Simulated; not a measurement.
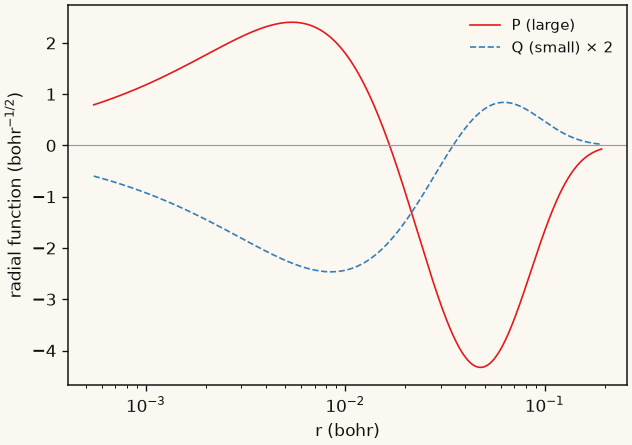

The uranium ion U⁸⁶⁺; electrons: [He] 2s2 2p2 (2p1/2: 2). All numbers are computed, not measured: Dirac Kohn-Sham, PBEsol, spin-unpolarised, spherical densities, finite nucleus (the in-house radial solver).

The plot shows the large and small radial components of the 2s1/2 spinor.

**Read the plot.**

The spinor has κ = −1: the large component has l = 0 and 1 radial node (r = 0.0167 bohr), the small one has l = 1. The small component carries 3.2 % of the norm; ⟨r⟩ = 0.0550 bohr and the eigenvalue is −31.36 keV.

Time and hardware: the run behind this took 0.06 s of wall time on one thread (processor not recorded).
